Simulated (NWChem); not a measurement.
# the pair C2H2BF···C2H3F, step by step

We compute a single-point energy (singlet C4H5BF2, revPBE-D3(0)/cc-pVDZ), then the energy (singlet C2H2BF, revPBE-D3(0)/cc-pVDZ), then the energy (singlet C2H3F, revPBE-D3(0)/cc-pVDZ), then the energy (singlet C2H2BF, revPBE-D3(0)/cc-pVDZ), then the energy (singlet C2H3F, revPBE-D3(0)/cc-pVDZ) of C4H5BF2 and its partners. 

The calculation is run with NWChem 7.3.0.

### Step 1. The structure to begin with

The species is C4H5BF2 (12 atoms), meant as a singlet with charge 0. The two molecules were placed rigidly side by side, at 1.3 times their contact distance; the pair isn't optimised.

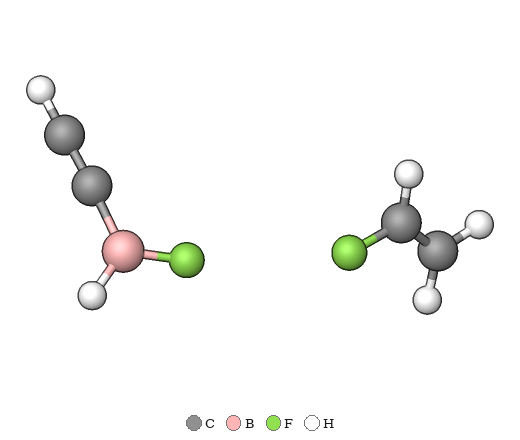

Viewed from a chosen angle; carbon grey, boron pink, fluorine green, hydrogen white.

### Step 2. A single-point energy at revPBE-D3(0)/cc-pVDZ (run 1)

Input file mymol.nw:

```
start mymol
memory 2200 mb
charge 0

geometry units angstrom noautosym nocenter noautoz
  C    -0.028100    0.999070   -1.250820
  C    -0.006100    0.233070   -0.319520
  B     0.019000   -0.673930    0.899480
  F     0.057900   -1.983730    0.736680
  H    -0.047400    1.669170   -2.079920
  H     0.004700   -0.243630    2.014080
  C    -1.895010   -7.276880   -1.718340
  C    -1.018880   -6.294590   -1.742890
  F    -0.955000   -5.369600   -0.780730
  H    -2.608400   -7.379600   -0.910940
  H    -1.902410   -7.998060   -2.523490
  H    -0.276780   -6.128100   -2.515780
end

basis spherical bse
  * library cc-pVDZ
end

dft
  xc revpbe cpbe96
  disp vdw 3
  grid fine
  convergence energy 1e-08
  iterations 100
  mulliken
  noprint "final vectors analysis"
end

task dft energy
```

Started as:

```bash
$ nwchem mymol.nw > mymol.out
```

The program printed:

```text
[...]
          Wavefunction type:  closed shell.
          No. of atoms     :    12
          No. of electrons :    52
[...]
          Charge           :     0
          Spin multiplicity:     1
[...]
          AO basis - number of functions:   123
[...]
              XC Information
              --------------
                        RevPBE Exchange Functional  1.000
            Perdew 1991 LDA Correlation Functional  1.000 local
           PerdewBurkeErnz. Correlation Functional  1.000 non-local
[...]
 d= 0,ls=0.0,diis     1   -379.6867161578 -5.90D+02  1.41D-02  1.07D+00     6.7
[...]
 d= 0,ls=0.0,diis    12   -379.8154237844 -8.84D-09  5.16D-07  8.31D-09    51.2
         Total DFT energy =     -379.815423784426
      One electron energy =     -935.863903825343
           Coulomb energy =      394.562172235845
    Exchange-Corr. energy =      -48.366293420086
 Nuclear repulsion energy =      209.858100714852
    Dispersion correction =       -0.005499489694
[...]
      Total Density - Mulliken Population Analysis
     ---------------------------------------------
    Atom       Charge   Shell Charges
 -----------   ------   -------------------------------------------------------
    1 C    6     6.13   2.01  0.67  0.75  2.00  0.67  0.02
    2 C    6     5.85   2.01  0.68  0.57  2.03  0.53  0.03
    3 B    5     4.87   2.02  0.61  0.25  1.54  0.28  0.18
    4 F    9     9.03   2.01  0.90  0.94  3.35  1.83  0.01
    5 H    1     1.02   0.74  0.24  0.03
    6 H    1     1.09   0.76  0.32  0.01
    7 C    6     6.04   2.01  0.66  0.39  2.10  0.84  0.03
    8 C    6     5.87   2.01  0.69  0.41  2.00  0.64  0.13
    9 F    9     9.14   2.01  0.90  0.99  3.33  1.91  0.01
   10 H    1     0.97   0.75  0.19  0.03
[...]
```

Wall time 52 s (1 thread of Intel Xeon Platinum 8375C at 2.90GHz (Ice Lake), shared host); peak memory 0.13 GiB.

### Step 3. C2H2BF: the energy at revPBE-D3(0)/cc-pVDZ (run 2)

Input file mymol.nw:

```
start mymol
memory total 2200 mb
charge 0

geometry units au noautosym nocenter noautoz
C   -0.05310130   1.88796868  -2.36370723
C   -0.01152733   0.44043847  -0.60380529
B    0.03590480  -1.27354313   1.69977085
F    0.10941514  -3.74870641   1.39212344
H   -0.08957302   3.15427416  -3.93047916
H    0.00888171  -0.46039398   3.80605959
end

basis spherical bse
* library cc-pVDZ
end

dft
xc revpbe cpbe96
mult 1
disp vdw 3
grid fine
convergence energy 1e-08
iterations 100
mulliken
print low
end

task dft energy
```

Started as:

```bash
$ nwchem mymol.nw > mymol.out
```

The program printed:

```text
[...]
 d= 0,ls=0.0,diis     1   -201.9649812987 -2.85D+02  2.06D-02  5.73D-01     2.3
[...]
 d= 0,ls=0.0,diis    11   -202.0376329470 -2.61D-09  6.22D-07  4.05D-09    22.3
         Total DFT energy =     -202.037632947037
      One electron energy =     -439.169538052559
           Coulomb energy =      180.553922150111
    Exchange-Corr. energy =      -26.009473470425
 Nuclear repulsion energy =       82.590252342308
    Dispersion correction =       -0.002795916472
[...]
      Total Density - Mulliken Population Analysis
     ---------------------------------------------
    Atom       Charge   Shell Charges
 -----------   ------   -------------------------------------------------------
    1 C    6     6.13   2.01  0.67  0.75  2.00  0.67  0.02
    2 C    6     5.86   2.01  0.68  0.57  2.03  0.53  0.03
    3 B    5     4.87   2.02  0.61  0.25  1.54  0.28  0.18
    4 F    9     9.03   2.01  0.90  0.94  3.35  1.83  0.01
    5 H    1     1.02   0.74  0.24  0.03
    6 H    1     1.09   0.76  0.32  0.01
[...]
```

It took 23 s on 1 thread of Intel Xeon Platinum 8375C at 2.90GHz (Ice Lake), shared host; peak memory 0.12 GiB.

### Step 4. C2H3F: a single-point energy at revPBE-D3(0)/cc-pVDZ (run 3)

Input file c2h3f.nw:

```
START c2h3f
TITLE "C2H3F revPBE"
memory total 2200 mb
charge 0

GEOMETRY units atomic noautosym nocenter noautoz
 C  -3.58104990 -13.75131024 -3.24719199
 C  -1.92540415 -11.89505117 -3.29358477
 F  -1.80468845 -10.14707340 -1.47536588
 H  -4.92916162 -13.94542291 -1.72142712
 H  -3.59503388 -15.11414293 -4.76870498
 H  -0.52303840 -11.58043066 -4.75413519
END

BASIS "ao basis" spherical bse
 C library cc-pVDZ
 F library cc-pVDZ
 H library cc-pVDZ
END

DFT
 xc revpbe cpbe96
 disp vdw 3
 grid fine
 convergence energy 1e-08
 maxiter 100
 mulliken
 print low
END

TASK dft energy
```

Started as:

```bash
$ nwchem c2h3f.nw > c2h3f.out
```

The program printed:

```text
[...]
 d= 0,ls=0.0,diis     1   -177.7228180234 -2.46D+02  1.80D-02  4.92D-01     1.9
[...]
 d= 0,ls=0.0,diis    11   -177.7777778933 -5.78D-10  4.59D-08  7.76D-12    11.9
         Total DFT energy =     -177.777777893256
      One electron energy =     -377.601763026655
           Coulomb energy =      154.391115342143
    Exchange-Corr. energy =      -22.357950230159
 Nuclear repulsion energy =       67.793335201723
    Dispersion correction =       -0.002515180309
[...]
      Total Density - Mulliken Population Analysis
     ---------------------------------------------
    Atom       Charge   Shell Charges
 -----------   ------   -------------------------------------------------------
    1 C    6     6.04   2.01  0.66  0.39  2.10  0.84  0.03
    2 C    6     5.88   2.01  0.69  0.40  2.00  0.64  0.13
    3 F    9     9.14   2.01  0.90  0.99  3.33  1.91  0.01
    4 H    1     0.97   0.75  0.19  0.03
    5 H    1     0.97   0.75  0.19  0.03
    6 H    1     1.00   0.77  0.20  0.03
[...]
```

Wall time 13 s (1 thread of Intel Xeon Platinum 8375C at 2.90GHz (Ice Lake), shared host); peak memory 0.12 GiB.

### Step 5. C2H2BF among ghost functions: a single-point energy at revPBE-D3(0)/cc-pVDZ (with ghost functions) (run 4)

Input file c2h2bf.nw:

```
START c2h2bf
TITLE "C2H2BF revPBE"
memory 2200 mb

GEOMETRY units angstrom noautosym nocenter noautoz
C    -0.028100    0.999070   -1.250820
C    -0.006100    0.233070   -0.319520
B     0.019000   -0.673930    0.899480
F     0.057900   -1.983730    0.736680
H    -0.047400    1.669170   -2.079920
H     0.004700   -0.243630    2.014080
bqC     -1.895010    -7.276880    -1.718340
bqC     -1.018880    -6.294590    -1.742890
bqF     -0.955000    -5.369600    -0.780730
bqH     -2.608400    -7.379600    -0.910940
bqH     -1.902410    -7.998060    -2.523490
bqH     -0.276780    -6.128100    -2.515780
END

BASIS spherical bse
C library cc-pVDZ
B library cc-pVDZ
F library cc-pVDZ
H library cc-pVDZ
bqC library C cc-pVDZ
bqF library F cc-pVDZ
bqH library H cc-pVDZ
END

DFT
xc revpbe cpbe96
disp vdw 3
grid fine
convergence energy 1e-08
maxiter 100
mulliken
noprint "final vectors analysis"
END

TASK dft energy
```

Started as:

```bash
$ nwchem c2h2bf.nw > c2h2bf.out
```

The program printed:

```text
[...]
          Wavefunction type:  closed shell.
          No. of atoms     :    12
          No. of electrons :    28
[...]
          Charge           :     0
          Spin multiplicity:     1
[...]
          AO basis - number of functions:   123
[...]
              XC Information
              --------------
                        RevPBE Exchange Functional  1.000
            Perdew 1991 LDA Correlation Functional  1.000 local
           PerdewBurkeErnz. Correlation Functional  1.000 non-local
[...]
 d= 0,ls=0.0,diis     1   -201.9649886704 -2.85D+02  1.11D-02  5.73D-01     5.1
[...]
 d= 0,ls=0.0,diis    11   -202.0376410345 -2.61D-09  3.35D-07  4.09D-09    46.7
         Total DFT energy =     -202.037641034517
      One electron energy =     -439.169419460072
           Coulomb energy =      180.553777484573
    Exchange-Corr. energy =      -26.009461446371
 Nuclear repulsion energy =       82.590258303329
    Dispersion correction =       -0.002795915976
[...]
      Total Density - Mulliken Population Analysis
     ---------------------------------------------
    Atom       Charge   Shell Charges
 -----------   ------   -------------------------------------------------------
    1 C    6     6.13   2.01  0.67  0.75  2.00  0.67  0.02
    2 C    6     5.86   2.01  0.68  0.57  2.03  0.53  0.03
    3 B    5     4.87   2.02  0.61  0.25  1.54  0.28  0.18
    4 F    9     9.03   2.01  0.90  0.94  3.35  1.83  0.01
    5 H    1     1.02   0.74  0.24  0.03
    6 H    1     1.09   0.76  0.32  0.01
    7 X    0    -0.00  -0.00  0.00  0.00 -0.00 -0.00  0.00
    8 X    0     0.00   0.00  0.00 -0.00  0.00  0.00 -0.00
    9 X    0     0.00   0.00  0.00 -0.00 -0.00  0.00 -0.00
   10 X    0     0.00  -0.00  0.00 -0.00
[...]
```

Wall time 47 s (1 thread of Intel Xeon Platinum 8375C at 2.90GHz (Ice Lake), shared host); peak memory 0.13 GiB.

### Step 6. C2H3F among ghost functions: a single-point energy at revPBE-D3(0)/cc-pVDZ (with ghost functions) (run 5)

Input file c2h3f.nw:

```
start c2h3f
title "C2H3F"
memory 2200 mb

geometry units au noautosym nocenter noautoz
 C  -3.58104990 -13.75131024 -3.24719199
 C  -1.92540415 -11.89505117 -3.29358477
 F  -1.80468845 -10.14707340 -1.47536588
 H  -4.92916162 -13.94542291 -1.72142712
 H  -3.59503388 -15.11414293 -4.76870498
 H  -0.52303840 -11.58043066 -4.75413519
 bqC     -0.053101     1.887969    -2.363707
 bqC     -0.011527     0.440438    -0.603805
 bqB      0.035905    -1.273543     1.699771
 bqF      0.109415    -3.748706     1.392123
 bqH     -0.089573     3.154274    -3.930479
 bqH      0.008882    -0.460394     3.806060
end

basis "ao basis" spherical bse
 C library cc-pVDZ
 F library cc-pVDZ
 H library cc-pVDZ
 bqC library C cc-pVDZ
 bqB library B cc-pVDZ
 bqF library F cc-pVDZ
 bqH library H cc-pVDZ
end

dft
 xc revpbe cpbe96
 mult 1
 disp vdw 3
 grid fine
 convergence energy 1e-08
 maxiter 100
 mulliken
 print low
end

task dft energy
```

Started as:

```bash
$ nwchem c2h3f.nw > c2h3f.out
```

The program printed:

```text
[...]
 d= 0,ls=0.0,diis     1   -177.7228663599 -2.46D+02  8.34D-03  4.92D-01     5.7
[...]
 d= 0,ls=0.0,diis    11   -177.7778282171 -5.74D-10  2.15D-08  7.95D-12    45.7
         Total DFT energy =     -177.777828217121
      One electron energy =     -377.600877696461
           Coulomb energy =      154.390086073023
    Exchange-Corr. energy =      -22.357856615097
 Nuclear repulsion energy =       67.793335201723
    Dispersion correction =       -0.002515180309
[...]
      Total Density - Mulliken Population Analysis
     ---------------------------------------------
    Atom       Charge   Shell Charges
 -----------   ------   -------------------------------------------------------
    1 C    6     6.04   2.01  0.66  0.39  2.10  0.84  0.03
    2 C    6     5.88   2.01  0.69  0.40  2.00  0.64  0.13
    3 F    9     9.14   2.01  0.90  0.99  3.33  1.91  0.01
    4 H    1     0.97   0.75  0.19  0.03
    5 H    1     0.97   0.75  0.19  0.03
    6 H    1     1.00   0.77  0.20  0.03
    7 X    0    -0.00  -0.00  0.00 -0.00 -0.00  0.00 -0.00
    8 X    0    -0.00  -0.00  0.00  0.00 -0.00 -0.00  0.00
    9 X    0     0.00  -0.00  0.00 -0.00  0.00  0.00  0.00
   10 X    0    -0.00   0.00  0.00 -0.00 -0.00  0.00  0.00
[...]
```

Wall time 47 s (1 thread of Intel Xeon Platinum 8375C at 2.90GHz (Ice Lake), shared host); peak memory 0.13 GiB.

### Step 7. Summary of results

```
                                                                                                                   quantity          value
                                                                                  run 1, revPBE-D3(0)/cc-pVDZ: total energy  -379.81542 Eh
                                                                                 run 1, revPBE-D3(0)/cc-pVDZ: dipole moment         1.64 D
                                                                             run 1, revPBE-D3(0)/cc-pVDZ: dispersion energy  -14.44 kJ/mol
                                                                                                       C2H2BF: total energy  -202.03763 Eh
                                                                                                  C2H2BF: dispersion energy   -7.34 kJ/mol
                                                                                                        C2H3F: total energy  -177.77778 Eh
                                                                                                   C2H3F: dispersion energy   -6.60 kJ/mol
                                                                                 C2H2BF among ghost functions: total energy  -202.03764 Eh
                                                                                C2H2BF among ghost functions: dipole moment         1.39 D
                                                                            C2H2BF among ghost functions: dispersion energy   -7.34 kJ/mol
                                                                                  C2H3F among ghost functions: total energy  -177.77783 Eh
                                                                             C2H3F among ghost functions: dispersion energy   -6.60 kJ/mol
              interaction energy of the rigid parts C2H2BF and C2H3F (parts in their own basis; closest atoms 3.85 Å apart)       0.000 eV
interaction energy of the rigid parts C2H2BF and C2H3F (parts in the whole basis, counterpoise; closest atoms 3.85 Å apart)       0.001 eV
```

**Reading.** The interaction energy of the rigid parts C2H2BF and C2H3F (parts in their own basis; closest atoms 3.85 Å apart) is −0.00 eV (−0.0 kcal/mol). Without counterpoise this holds the superposition error of the basis. The interaction energy of the rigid parts C2H2BF and C2H3F (parts in the whole basis, counterpoise; closest atoms 3.85 Å apart) is 0.00 eV (0.1 kJ/mol). The basis-set superposition error is 0.2 kJ/mol. It is larger than the uncorrected attraction, which is thus an artefact of the basis. Mulliken charges (run 1, revPBE-D3(0)/cc-pVDZ) run from -0.14 on F9 to +0.15 on C2.
